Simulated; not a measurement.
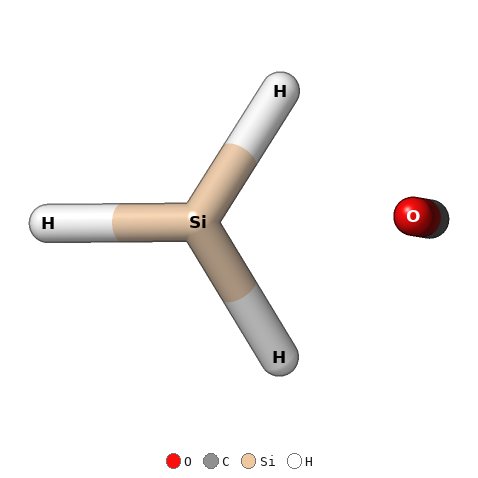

State: charge −1, singlet. The geometry was computed by an optimisation with PBE0-D4/def2-TZVPD. No frequency run is at hand to confirm it as a minimum. Level of theory: RKS PBE0-D4/def2-TZVPPD.

> Give the HOMO energy (Kohn–Sham orbital) at this level.

−0.02 eV.

Timing: the PBE0-D4/def2-TZVPPD run behind this (6 atoms in its input) needed 2.8 s (wall time) on 2 threads of Intel Xeon Platinum 8259CL. The host was shared with other jobs. The program was a development build.
